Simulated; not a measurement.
CH10Si2: several calculations on one system

## 1. Relaxation

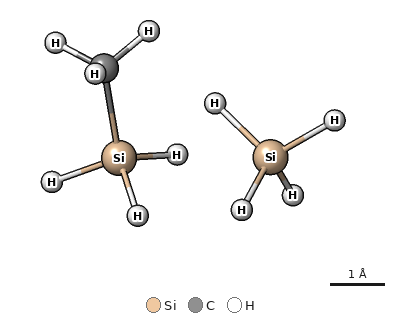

CH$_{10}$Si$_{2}$, before the relaxation. A ball-and-stick model, seen at a tilt.

The run was meant to prepare an end point of a later path (reaction) calculation, from a guessed geometry; whether the relaxed structure still is that end point isn't judged here.

Computed with an electronic-structure code, RKS BLYP-D4/6-31G*.

The input:
```yaml
crystal:
  periodic: [false, false, false]
  atoms:
    - { symbol: Si, position_ang: [0.22633, -0.120377, 0.195115] }
    - { symbol: C, position_ang: [0.511206, -0.089378, 2.056304] }
    - { symbol: H, position_ang: [-0.137384, -0.796494, 2.592554] }
    - { symbol: H, position_ang: [1.555795, -0.368784, 2.280697] }
    - { symbol: H, position_ang: [0.344413, 0.914365, 2.478099] }
    - { symbol: H, position_ang: [1.543163, -0.107141, -0.524366] }
    - { symbol: H, position_ang: [-0.536365, 1.06847, -0.297052] }
    - { symbol: H, position_ang: [-0.504576, -1.35384, -0.23196] }
    - { symbol: Si, position_ang: [-2.995522, 0.612364, 1.11949] }
    - { symbol: H, position_ang: [-3.147856, -0.245901, -0.091469] }
    - { symbol: H, position_ang: [-4.192601, 0.424116, 1.999878] }
    - { symbol: H, position_ang: [-2.909036, 2.047617, 0.715308] }
    - { symbol: H, position_ang: [-1.782569, 0.235883, 1.862404] }
basis:
  gaussian: { orbitals: "6-31G*" }
hamiltonian:
  xc: blyp
  dispersion: d4
relax:
  f_tol: 0.03
  max_steps: 50
```

Command:
```bash
dft run input.yaml --threads 1 --pin off --max-ram 2048MiB --backend cpu --events-out ev --progress --plain --runs-dir out
```

**Predict the outcome.**

Over 8 accepted moves (9 points after the start) the energy falls by 5.77 kcal/mol. Largest force component: 0.59 eV/Å at the start, 0.028 eV/Å at the end. The line search rejected the trial step at point 4 of the run, counted from 0. The largest move after the best rigid fit is that of H5, 0.85 Å. By element the largest moves are H 0.85 Å, Si 0.49 Å, C 0.33 Å. Some distances before and after: Si1–Si9 3.431 → 4.223 Å, Si9–H13 1.471 → 1.493 Å, Si1–C2 1.883 → 1.897 Å. Bond angles that change, for instance: C2–Si1–H7 112.9° → 110.6°. Among other motions, groups turn about Si1–C2 by about 40°. The run took 31 s on 1 thread of Arm Neoverse V1 (shared host), peak memory 0.12 GiB.

History of the run:

```
step  E − E(0), kcal/mol  largest force component, eV/Å      note
   0                0.00                         0.5921          
   1               -3.22                         0.2012          
   2               -4.50                         0.1977          
   3               -5.11                         0.1142          
   4               -4.27                         0.5881  rejected
   5               -5.39                         0.0729          
   6               -5.56                         0.1452          
   7               -5.66                         0.2455          
   8               -5.68                         0.1222          
   9               -5.77                         0.0284
```

The structure at the end:

```xyz
13

Si    0.5313   -0.1560    0.1434
C     0.8344   -0.1123    2.0160
H    -0.0925   -0.3445    2.5645
H     1.5982   -0.8508    2.3094
H     1.1804    0.8836    2.3382
H     1.7909    0.1298   -0.6168
H    -0.4851    0.8721   -0.2489
H     0.0196   -1.4969   -0.2872
Si   -3.4798    0.6601    1.1842
H    -3.4370   -0.2132   -0.0268
H    -4.8414    0.5950    1.7994
H    -3.1719    2.0709    0.8017
H    -2.4722    0.1832    2.1779
```

The end point in the same view:

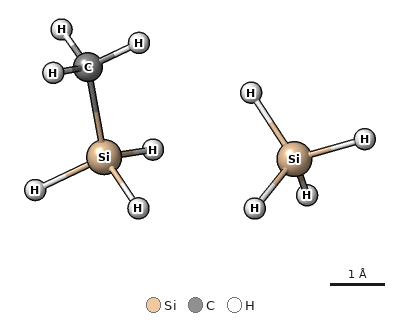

## 2. Relaxation

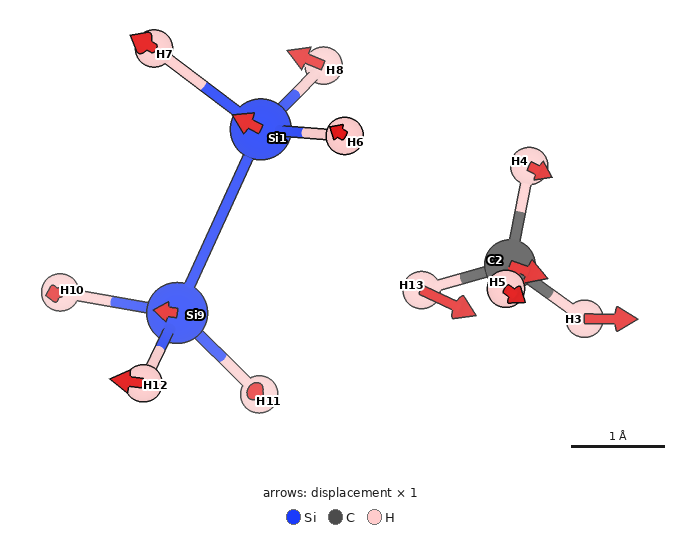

This is a relaxation of CH10Si2. The starting structure is drawn; red arrows show the displacements, at their true length. The two geometries are superimposed by the best rigid fit.

The picture is a ball-and-stick view, seen at a tilt.

The run was meant to prepare an end point of a later path (reaction) calculation, from a guessed geometry; whether the relaxed structure still is that end point isn't judged here.

Level of theory: RKS BLYP-D4/6-31G* in the program. (no spin polarisation; force threshold 0.03 eV/Å; at most 50 steps)

### Which element moves most?

Hydrogen: up to 0.71 Å, against 0.45 Å for carbon.

### What did the optimiser do to the structure, and how much energy did it gain?

The atom that moves furthest after the best rigid fit is H13 (0.71 Å). By element the largest moves are H 0.71 Å, C 0.45 Å, Si 0.37 Å. Among the contacts that change: Si1–Si9 2.259 → 2.359 Å, Si1–H7 1.504 → 1.499 Å, Si1–H6 1.491 → 1.496 Å. Bond angles that change, for instance: H7–Si1–Si9 105.9° → 110.0°, Si1–Si9–H11 115.0° → 111.2°, H6–Si1–Si9 114.1° → 111.0°. After 10 accepted moves (11 points after the start) the energy has fallen by 0.283 eV. The largest force component goes from 1.2 to 0.005 eV/Å. The line search rejected the trial step at point 3 of the run, counted from 0. The forces were under the threshold at step 4 (counted from 0), but the run went on from there.

## 3. Path

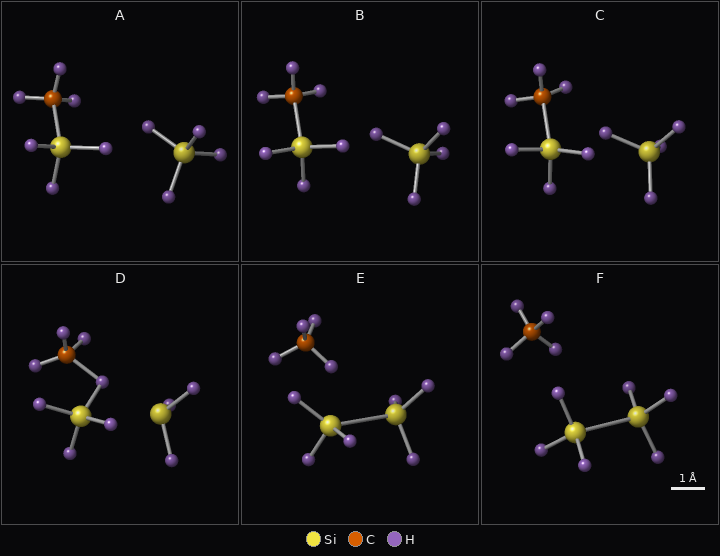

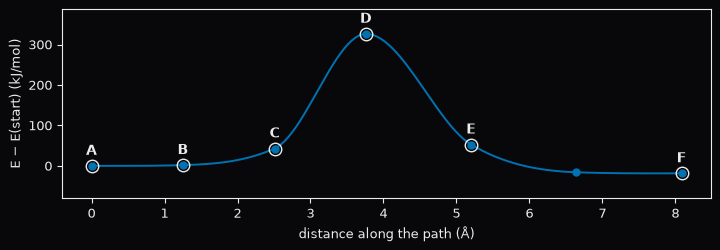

A nudged-elastic-band calculation for CH10Si2, made up at the start of CH6Si and SiH₄. Images are numbered from 0 (start) to 6 (end). Frames A to F are images 0, 1, 2, 3, 4, 6. A ball-and-stick model, seen from a free direction.

Computed with RKS BLYP-D4/6-31G* in the program. Set-up: 5 movable images; climbing image; force threshold 0.05 eV/Å; iteration limit 60; starting path through a guess of the saddle point.

> What happens along the path, and what is the barrier?

Breaking: C–Si (1.90 → 3.90 Å), H–Si (1.49 → 3.56 Å). Forming: C–H (3.32 → 1.10 Å), Si–Si (4.22 → 2.36 Å). The energy climbs by 326.4 kJ/mol to image 3 and then falls by 344.8 kJ/mol, so the end point sits at −18.4 kJ/mol. The band converged in 33 iterations, with a climbing image at the top.

Limits of the set-up: the start holds two separate molecules, 2.5 Å apart at their closest, whose relative position is a soft coordinate.
